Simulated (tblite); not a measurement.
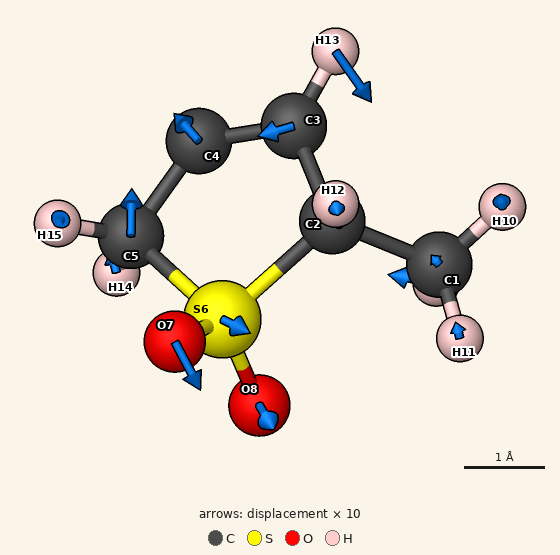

A relaxation of C$_{5}$H$_{7}$O$_{2}$S (multiplicity 2). The starting structure is drawn; blue arrows show the displacements, 10 times their true length. The two geometries are superimposed by the best rigid fit.

Style: ball-and-stick. Shown at a tilt.

Theory: GFN2-xTB geometry optimisation, gas phase (tblite 0.8.0). 

**What did the optimiser do to the structure, and how much energy did it gain?**

After 29 geometry steps the energy has fallen by 0.173 eV. The atom that moves furthest after the best rigid fit is an H atom (0.082 Å). Largest moves by element: H 0.082 Å, O 0.071 Å, C 0.067 Å, S 0.046 Å. Among the contacts that change: C–S 1.821 → 1.915 Å, C–C 1.462 → 1.423 Å, C–C 1.533 → 1.509 Å, C–C 1.497 → 1.511 Å. Among the angles between lasting bonds that change: C–C–H 124.1° → 117.8°, C–C–C 112.0° → 117.3°, C–C–C 129.1° → 125.8°. The run took 0.29 s on 1 thread of Intel(R) Xeon(R) Processor @ 2.70GHz, with other jobs on the host.
